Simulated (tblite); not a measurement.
**C2H4GeO (SMILES [GeH3][C]1=CO1): IPEA1-xTB**

Aim: the energy change on altering one bond length of C2H4GeO at IPEA1-xTB, from 2 runs. The job is set up through a Python script.

The results are computed with tblite 0.8.0.

20 further runs of the same task are left out: 20 set aside as unsound or not needed.

### Step 1. The molecule

C2H4GeO has 8 atoms, charge 0, and is taken as a singlet. As SMILES, `[GeH3][C]1=CO1`. Geometry: a GFN2-xTB relaxation, a rough one for these elements and not checked as a minimum.

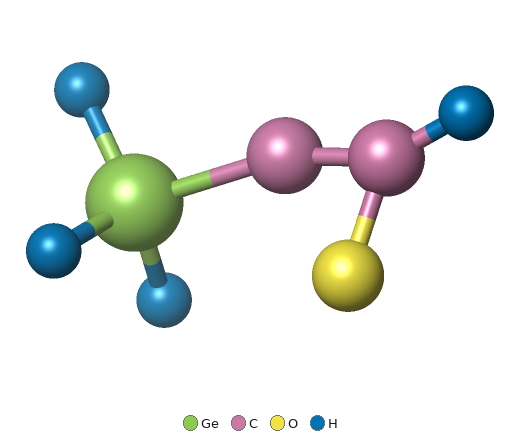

Viewed from a chosen angle; germanium green, carbon pink, oxygen yellow, hydrogen blue.

### Step 2. Energy and forces at IPEA1-xTB

Input file calc.py:

```python
# IPEA1-xTB energy and gradient
import json
import numpy as np
from tblite.interface import Calculator

symbols = ["Ge", "C", "C", "O", "H", "H", "H", "H"]
numbers = np.array([32, 6, 6, 8, 1, 1, 1, 1])
positions = np.array([
    [-0.200640, 1.218480, -0.457850],
    [0.066230, -0.630610, -0.168850],
    [0.278660, -1.765350, 0.397800],
    [0.211730, -0.930840, 1.448580],
    [-0.300010, 1.417990, -1.932230],
    [-1.461060, 1.586300, 0.243030],
    [0.973800, 1.921680, 0.126320],
    [0.431290, -2.817650, 0.343200],
]) / 0.529177210903  # angstrom to bohr

tb = Calculator("IPEA1-xTB", numbers, positions, charge=0, uhf=0)
tb.set("accuracy", 0.1)
tb.add("spin-polarization", 1.0)
res = tb.singlepoint()

print(f"total energy: {res.get('energy') * 627.5095:.8f} kcal/mol")
eps = np.atleast_2d(res.get("orbital-energies")) * 27.211386
occ = np.atleast_2d(res.get("orbital-occupations"))
filled = occ.sum(axis=0) if eps.shape[0] == 1 else occ[0]
homo = np.nonzero(filled > 0.5)[0].max()
print("  MO   occupation   energy/eV")
for i in range(max(0, homo - 4), min(eps.shape[1], homo + 5)):
    print(f"{i + 1:4d} {filled[i]:10.4f} {eps[0, i]:12.4f}")
mu = res.get("dipole") * 2.541746
print(f"|mu|: {np.linalg.norm(mu):.4f} D, components " + " ".join(f"{c:.4f}" for c in mu))
q = res.get("charges")
g = res.get("gradient")
print("atom     charge      dE/dx        dE/dy        dE/dz   (Eh/bohr)")
for i, s in enumerate(symbols):
    print(f"{s:<2}{i + 1:<3} {q[i]:9.4f} {g[i, 0]:12.7f} {g[i, 1]:12.7f} {g[i, 2]:12.7f}")
print(f"gradient norm {np.linalg.norm(g):.6f} Eh/bohr")
out = {k: np.asarray(res.get(k)).tolist() for k in ("energy", "gradient", "charges", "dipole", "orbital-energies", "orbital-occupations")}
out.update(symbols=symbols, positions=(positions * 0.529177210903).tolist())
json.dump(out, open("results.json", "w"))
```

On the command line:

```sh
$ python calc.py
```

The program printed:

```text
------------------------------------------------------------
  cycle        total energy    energy error   density error
------------------------------------------------------------
      1     -13.70838599365  -1.3901131E+01   3.2212256E-01
      2     -13.80248730329  -9.4101310E-02   2.1196434E-01
      3     -13.81182542129  -9.3381180E-03   1.2125244E-01
      4     -13.87721138352  -6.5385962E-02   9.6177410E-03
      5     -13.87734281028  -1.3142676E-04   6.3047239E-03
      6     -13.87736989923  -2.7088950E-05   5.7361261E-03
      7     -13.87764471339  -2.7481416E-04   1.3634290E-03
      8     -13.87765410490  -9.3915085E-06   5.6878161E-04
      9     -13.87765521170  -1.1067975E-06   1.3007407E-05
     10     -13.87765521223  -5.3675997E-10   5.7684075E-06
     11     -13.87765521233  -9.7989172E-11   6.3360036E-07
------------------------------------------------------------

 total:                                   0.019 sec
total energy: -8708.36048346 kcal/mol
  MO   occupation   energy/eV
   7     1.0000     -15.6309
   8     1.0000     -15.1422
   9     1.0000     -14.8417
  10     1.0000     -14.3208
  11     1.0000     -11.4896
  12     0.0000      -7.3682
  13     0.0000      -7.3402
  14     0.0000      -7.0399
  15     0.0000      -5.3471
|mu|: 2.1731 D, components 0.1881 -1.6436 -1.4091
atom     charge      dE/dx        dE/dy        dE/dz   (Eh/bohr)
Ge1     -0.3444    0.0006281   -0.0038740    0.0026519
C 2      0.0746    0.0035618   -0.0161975    0.0154764
C 3      0.1375   -0.0042125    0.0240931   -0.0088183
O 4     -0.2365    0.0002312   -0.0033778   -0.0052952
H 5      0.0743    0.0001560   -0.0016586   -0.0034957
H 6      0.0782   -0.0022458   -0.0014471    0.0004215
H 7      0.0785    0.0025055   -0.0007437    0.0001539
H 8      0.1379   -0.0006244    0.0032055   -0.0010944
gradient norm 0.035965 Eh/bohr
```

It took 0.48 s on 1 thread of Intel Xeon at 2.50GHz (Skylake/Cascade Lake), shared host.

### Step 3. The distorted shape

Input file job.py:

```python
import json
import numpy as np
from tblite.interface import Calculator

symbols = ["Ge", "C", "C", "O", "H", "H", "H", "H"]
numbers = np.array([32, 6, 6, 8, 1, 1, 1, 1])
positions = np.array([
    [-0.011578, 1.163307, -0.562981],
    [0.255292, -0.685783, -0.273981],
    [0.467722, -1.820523, 0.292669],
    [0.400792, -0.986013, 1.343449],
    [-0.110948, 1.362817, -2.037361],
    [-1.461060, 1.586300, 0.243030],
    [1.162862, 1.866507, 0.021189],
    [0.620352, -2.872823, 0.238069],
]) / 0.5291772  # angstrom to bohr

calc = Calculator("IPEA1-xTB", numbers, positions, charge=0, uhf=0)
calc.set("accuracy", 0.1)
calc.add("spin-polarization", 1.0)
result = calc.singlepoint()

print(f"Total energy: {result.get('energy'):.8f} Eh")
eps = np.atleast_2d(result.get("orbital-energies")) * 27.211386
occ = np.atleast_2d(result.get("orbital-occupations"))
filled = occ.sum(axis=0) if eps.shape[0] == 1 else occ[0]
homo = np.nonzero(filled > 0.5)[0].max()
print(f"HOMO {eps[0, homo]:.4f} eV")
if homo + 1 < eps.shape[1]:
    print(f"LUMO {eps[0, homo + 1]:.4f} eV, gap {eps[0, homo + 1] - eps[0, homo]:.4f} eV")
mu = result.get("dipole") * 2.541746
print(f"dipole: {np.linalg.norm(mu):.4f} D, components " + " ".join(f"{c:.4f}" for c in mu))
q = result.get("charges")
g = result.get("gradient")
print("atom     charge      dE/dx        dE/dy        dE/dz   (Eh/bohr)")
for i, s in enumerate(symbols):
    print(f"{s:<2}{i + 1:<3} {q[i]:9.4f} {g[i, 0]:12.7f} {g[i, 1]:12.7f} {g[i, 2]:12.7f}")
print(f"gradient norm {np.linalg.norm(g):.6f} Eh/bohr")
out = {k: np.asarray(result.get(k)).tolist() for k in ("energy", "gradient", "charges", "dipole", "orbital-energies", "orbital-occupations")}
out.update(symbols=symbols, positions=(positions * 0.529177210903).tolist())
json.dump(out, open("results.json", "w"))
```

On the command line:

```sh
$ python job.py
```

The program printed:

```text
------------------------------------------------------------
  cycle        total energy    energy error   density error
------------------------------------------------------------
      1     -13.68694854665  -1.3867879E+01   3.1891431E-01
      2     -13.77885238631  -9.1903840E-02   2.1250394E-01
      3     -13.79490787113  -1.6055485E-02   1.2206791E-01
      4     -13.85935761872  -6.4449748E-02   1.4576694E-02
      5     -13.85996363495  -6.0601623E-04   1.0989115E-02
      6     -13.86088799664  -9.2436169E-04   4.0188869E-03
      7     -13.86098364413  -9.5647490E-05   1.4871914E-03
      8     -13.86099610467  -1.2460537E-05   5.1469307E-04
      9     -13.86099697453  -8.6986511E-07   2.0858917E-05
     10     -13.86099697670  -2.1692301E-09   8.2324475E-06
     11     -13.86099697688  -1.7617552E-10   3.0418632E-06
     12     -13.86099697692  -4.9077187E-11   5.6561922E-07
------------------------------------------------------------

 total:                                   0.022 sec
Total energy: -13.86099698 Eh
HOMO -11.4723 eV
LUMO -7.4753 eV, gap 3.9970 eV
dipole: 2.5292 D, components 0.6688 -1.8079 -1.6374
atom     charge      dE/dx        dE/dy        dE/dz   (Eh/bohr)
Ge1     -0.3294    0.0473235   -0.0153522   -0.0233011
C 2      0.0729    0.0042406   -0.0206766    0.0152402
C 3      0.1378   -0.0025091    0.0238537   -0.0110227
O 4     -0.2367   -0.0005957   -0.0015943   -0.0038302
H 5      0.0739    0.0022938   -0.0021426   -0.0049831
H 6      0.0643   -0.0552692    0.0136688    0.0299403
H 7      0.0796    0.0056757   -0.0007355   -0.0011249
H 8      0.1375   -0.0011596    0.0029787   -0.0009184
gradient norm 0.092887 Eh/bohr
```

Wall time 0.46 s (1 thread of Intel Xeon at 2.50GHz (Skylake/Cascade Lake), shared host).

### Step 4. Results

At IPEA1-xTB:

| quantity | value |
| --- | --- |
| first shape: total energy | -13.87766 Eh |
| first shape: dipole moment | 2.17 D |
| first shape: HOMO energy | -11.49 eV |
| first shape: LUMO energy | -7.37 eV |
| first shape: HOMO–LUMO gap | 4.12 eV |
| first shape: largest force on an atom | 1.337 eV/Å |
| distorted shape: total energy | -13.86100 Eh |
| distorted shape: dipole moment | 2.53 D |
| distorted shape: HOMO energy | -11.47 eV |
| distorted shape: LUMO energy | -7.48 eV |
| distorted shape: HOMO–LUMO gap | 4.00 eV |
| distorted shape: largest force on an atom | 3.308 eV/Å |
| energy change with the Ge1–H6 bond stretched from 1.488 to 1.712 Å | 0.453 eV |

**Reading.** With the Ge1–H6 bond stretched from 1.488 to 1.712 Å the energy rises by 0.45 eV (10.5 kcal/mol). The first shape isn't relaxed at this level, so the change isn't measured from a minimum. The largest force (first shape) is 1.34 eV/Å: the shape isn't a stationary point for this species at this level. Mulliken charges (first shape) run from -0.34 on Ge1 to +0.14 on H8. Mulliken charges (distorted shape) run from -0.33 on Ge1 to +0.14 on C3.
